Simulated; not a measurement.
# Collinear magnetic orders of 1 ML Fe on Mo(001), 2 substrate layers, part 2 of 2

Wanted: the moments of 1 ML Fe on Mo(001), 2 substrate layers and the energy of each order that was tried.

Plane-wave spin-polarised DFT; first run at LDA; each input names its own settings.

So far, largest site moment (μB): step 4 (start 1: ferro +) 2.23.

**5. Start 2: antiferro q=(1/2,1/2,0) +−**

Level of this step: LDA; plane-wave spin-polarised DFT, collinear, PAW, self-consistent single point; PAW set soft_1.

Wavevectors q are in fractions of the reciprocal vectors of the first cell as typed.

Opposed moments come next; the k mesh has the same density, so that energies compare.

The cell is doubled to 6 atoms to hold this order.

input.yaml

```yaml
crystal:
  lattice:
    - [6.29366, 0.0, 0.0]
    - [3.14683, 3.14683, 0.0]
    - [0.0, 0.0, 16.961526]
  atoms:
    - { symbol: Mo, position: [0.0, 0.0, 0.42710971] }
    - { symbol: Mo, position: [0.5, 0.0, 0.42710971] }
    - { symbol: Mo, position: [0.0, 0.5, 0.50402927] }
    - { symbol: Mo, position: [0.5, 0.5, 0.50402927] }
    - { symbol: Fe, position: [0.0, 0.0, 0.57432302], spin: 2.8 }
    - { symbol: Fe, position: [0.5, 0.0, 0.57432302], spin: -2.8 }
magnetization:
  spin_polarized: true
kpoints:
  mp_grid: { grid: [7, 14, 1] }
hamiltonian:
  xc: lda
  pseudopotentials: { kind: paw, paw: { folder: soft_1 }, xc_functional: pbe }
scf:
  occupations: { method: fermi_dirac, width: 0.15 }
  lower_state_search: "off"
checkpoint:
  write: ground.run
  compress: false
  write_wavefunctions: false
  write_every: 100000
```

On the command line:

```
$ dft run input.yaml --threads 4 --pin off --max-ram 8192MiB --backend cpu --events-out ev --progress --plain --runs-dir out
```

Numbers of over 12 decimals in the logs are rounded to 6 here.

What it wrote:

```text
[...]
Crystal: 6 atoms, lattice volume = 335.924 Å³
Basis set: ecut = 420 eV, 6585 PW (Γ)
Bands: 59, of which v1, the nominal top of the filled ones, is band 44 counted from 1 (43 counted from 0)
Symmetry: 8 space group operations
[...]
k-points: 20 of 98
[...]
Starting moments: Σ|m| = 5.6 μB on 2 of 6 sites
Starting magnetic order: antiferromagnet; a translation exchanges its spin sublattices: spin-degenerate at every k-point
[...]
the translation (0.5, 0, 0) carries every atom to within crystal.symmetry.tolerance of an atom of its element with the starting moment reversed, but both spin channels are solved: the dense FFT box has an odd point count along it
SCF iter   1: F=—  HF=-28212.986338 eV  |F-HF|=—  |Δ(HF+E_count)|=         —  Δρ=7.93e-2 (↑7.93e-2 ↓7.93e-2)  dr2=1.53e2  dr2_m=6.28e0  M=-0.000 μB ∫|m|=2.836 μB  β_m=0.30  ethr=3.10e-3  ⟨swp⟩=9.9  Hψ=12002  notcnv=0
[...]
SCF iter  18: F=-28202.827350 eV  HF=-28202.827350 eV  |F-HF|=2.00e-10  |Δ(HF+E_count)|=   2.54e-9  Δρ=3.27e-7 (↑2.74e-7 ↓3.27e-7)  dr2=5.31e-10  dr2_m=2.08e-10  M=-0.000 μB ∫|m|=5.963 μB  ethr=7.42e-12  ⟨swp⟩=1.1  Hψ=7161  notcnv=0
SCF 1 converged in 18 iterations: F = -28202.827350 eV  dr2 = 5.31e-10
[...]
SCF converged after 18 iterations
Magnetization: -0.0000 μB (44.0000 up, 44.0000 down)
Absolute magnetization: 5.9818 μB (∫|ρ↑−ρ↓|, with the PAW one-centre terms)
[...]
Per-site moments (μB) at R_I (Å): [(0.287761, 1.029997), (-0.287760, 1.029997), (2.7157711954196723e-7, 1.041334), (2.715771197653765e-7, 1.041334), (2.328822, 1.029997), (-2.328825, 1.029997)]
Free energy (F): -28202.827350 eV
[...]
Internal energy: -28202.199758 eV  (E = F + TS)
E sigma→0 (E₀):  -28202.513554 eV
Entropy (-TS):   -0.627592 eV (-104.599 meV/atom)
Fermi energy:    1.911709 eV
[...]
```

Run time: 30 s. Hardware: 4 threads of Arm Neoverse V1, shared host; peak memory 1 GiB; 1.8 min of CPU time.

Site moment by atom:

| atom | site moment (μB) |
| --- | --- |
| Mo1 | 0.29 |
| Mo2 | -0.29 |
| Mo3 | 0.00 |
| Mo4 | 0.00 |
| Fe5 | 2.33 |
| Fe6 | -2.33 |

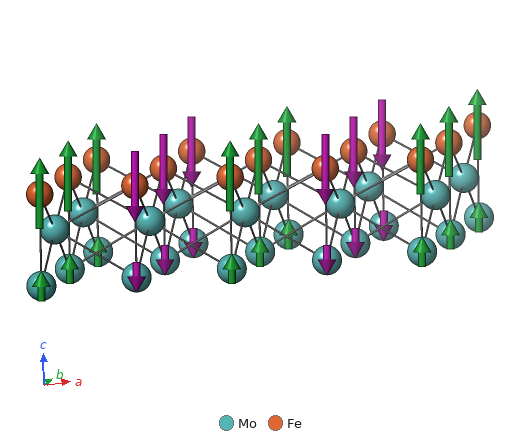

Site moment as arrows, the longest 2.33 μB. Up and down stand for the sign. Arrows give size and sign along the axis of quantisation, drawn up and down the page. Each arrow also spans its atom, so small moments look longer than they are. The two directions have two colours. 2×2×1 cells are drawn. Some periodic images of atoms are drawn too.

The run ends antiferromagnetic, with moments up to 2.33 μB, 18.2 meV an atom below the first run in free energy.

**6. Start 3: antiferro q=(0,1/2,0) +−**

A self-consistent run from these starting moments shows which magnetic state they lead to.

This order needs a doubled cell of 6 atoms.

This run holds the same structure in another cell (a 6.294 → 3.147 Å, b 4.450 → 6.294 Å, γ 45.0 → 90.0°).

input.yaml, the sections that differ from step 5:

```yaml
crystal:
  lattice:
    - [3.14683, 0.0, 0.0]
    - [0.0, 6.29366, 0.0]
    - [0.0, 0.0, 16.961526]
  atoms:
    - { symbol: Mo, position: [0.0, 0.0, 0.42710971] }
    - { symbol: Mo, position: [0.0, 0.5, 0.42710971] }
    - { symbol: Mo, position: [0.5, 0.25, 0.50402927] }
    - { symbol: Mo, position: [0.5, 0.75, 0.50402927] }
    - { symbol: Fe, position: [0.0, 0.0, 0.57432302], spin: 2.8 }
    - { symbol: Fe, position: [0.0, 0.5, 0.57432302], spin: -2.8 }
kpoints:
  mp_grid: { grid: [14, 7, 1] }
# magnetization, hamiltonian, scf, checkpoint: as in step 5
```

What it wrote:

```text
[...]
Crystal: 6 atoms, lattice volume = 335.924 Å³
Basis set: ecut = 420 eV, 6551 PW (Γ)
Bands: 59, of which v1, the nominal top of the filled ones, is band 44 counted from 1 (43 counted from 0)
Symmetry: 4 space group operations
[...]
k-points: 32 of 98
[...]
Starting moments: Σ|m| = 5.6 μB on 2 of 6 sites
[...]
Per-site moments (μB) at R_I (Å): [(0.115795, 1.029997), (-0.115795, 1.029997), (3.8988416666779656e-8, 1.041334), (3.898841723883835e-8, 1.041334), (2.266243, 1.029997), (-2.266243, 1.029997)]
Free energy (F): -28202.737762 eV
[...]
Internal energy: -28202.097866 eV  (E = F + TS)
E sigma→0 (E₀):  -28202.417814 eV
Entropy (-TS):   -0.639896 eV (-106.649 meV/atom)
Fermi energy:    1.878258 eV
[...]
[key lines of the parts left out:]
SCF converged after 25 iterations
Magnetization: 0.0000 μB (44.0000 up, 44.0000 down)
```

It took 81 s on 4 threads; peak memory 1.2 GiB; 5.3 min of CPU time.

Site moment by atom:

| atom | site moment (μB) |
| --- | --- |
| Mo1 | 0.12 |
| Mo2 | -0.12 |
| Mo3 | 0.00 |
| Mo4 | 0.00 |
| Fe5 | 2.27 |
| Fe6 | -2.27 |

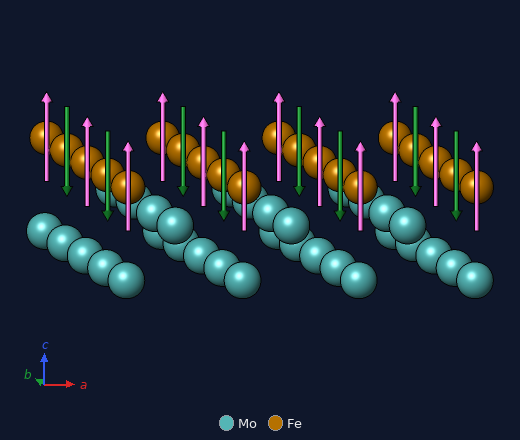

Site moment as arrows, the longest 2.27 μB. Up and down stand for the sign. Arrows give size and sign along the axis of quantisation, drawn up and down the page. The two directions have two colours. 3×2×1 cells are drawn. Some periodic images of atoms are drawn too.

The run ends antiferromagnetic, with moments up to 2.27 μB, 3.22 meV an atom below the first run in free energy.

**7. The states side by side**

Lowest of the starts tried; no proof of the ground state. Ranking, by row:

| typed order | final state | order kept | energy over the lowest (meV an atom) | energy (meV a magnetic atom) | largest moment (μB) | net moment (μB a cell) | atoms |
| --- | --- | --- | --- | --- | --- | --- | --- |
| antiferro q=(1/2,1/2,0) +- | antiferromagnetic | yes | 0 | 0 | 2.329 | 0 | 6 |
| antiferro q=(0,1/2,0) +- | antiferromagnetic | yes | 14.93 | 44.79 | 2.266 | 0 | 6 |
| ferro + | ferromagnetic | yes | 18.15 | 54.46 | 2.227 | 2.631 | 3 |

**8. Do the couplings give these energies?**

Couplings from a run on the lowest state (constrained moments), for some of the shells:

| pair | distance (Å) | mean J (meV) | range within the shell (meV) |
| --- | --- | --- | --- |
| Fe–Fe | 3.15 | -5.08 | 0 |
| Fe–Fe | 4.45 | 1.37 | 0 |

With E = −Σ J e·e over ordered pairs, summed pair by pair out to 6.29 Å, the orders cost (meV a magnetic atom):

| typed order | self-consistent | from the couplings |
| --- | --- | --- |
| antiferro q=(1/2,1/2,0) +- | 0.0 | 0.0 |
| antiferro q=(0,1/2,0) +- | 44.8 | 31.3 |
| ferro + | 54.5 | 40.6 |

**9. Summary of results**

```
lowest state found                : antiferromagnetic (typed antiferro q=(1/2,1/2,0) +−)
largest site moment in that state : 2.33 μB
net moment a cell in that state   : 0 μB
next state                        : antiferromagnetic, 44.8 meV a magnetic atom higher
```

In words: Of the runs that finished, the antiferromagnetic state from the start «antiferro q=(1/2,1/2,0) +−» lies lowest, with moments up to 2.33 μB, 45 meV a magnetic atom below the next, another antiferromagnetic state. The moments on Fe change by no more than 5 % between the orders, so they keep their size. The couplings rank the orders as the self-consistent runs do; the largest miss is 13.9 meV, on an order at 54.5 meV.

Caveats: Only free energies at a smearing of 0.15 eV are compared; with states at the Fermi level the differences shift at zero width. Only the starts of this study were tried; further patterns, canted and longer-period orders are not in the ranking. The program's own search for lower states was off in the run that this rests on.

[Logs and program files are shortened in this print: banners, set-up blocks, solver, clock and traceback lines can be left out without a mark of their own.]

[Logs are printed without paths, hosts, clocks, repeated set-up lines and the standing remarks that a program may print on its own settings, such as how far it seeks lower states.]

[Hosts, paths, dates, database ids (printed as entryN), source tags and the programs' standing remarks are cut or masked in the printed files.]

[Where a cell is said to come from a database of computed structures, the database is the Materials Project.]
